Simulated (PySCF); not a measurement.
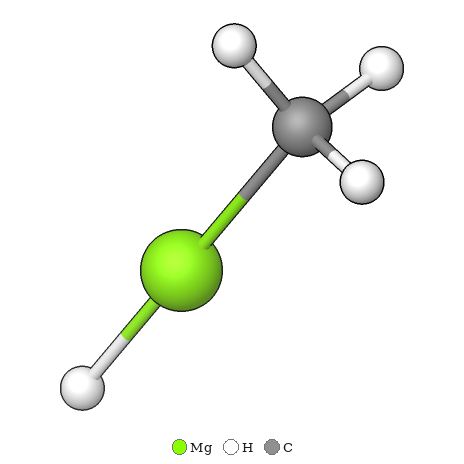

(Drawn from a calculation with PySCF.)

A ball-and-stick model of a molecule.

Question: Count the atoms of each element.

Answer: CH₄Mg, 6 atoms: 1 carbon, 4 hydrogen and 1 magnesium.

Question: How many bonds of each kind are drawn?

Answer: 3 C–H, 1 Mg–H, 1 C–Mg. Sticks follow a distance rule.

Question: Give the symmetry (Schoenflies symbol).

Answer: C3v.

The PBE0-D4/def2-TZVP relaxation behind this (6 atoms in its input) needed 22 s on 4 threads of Arm Neoverse V1. The host was shared with other jobs.
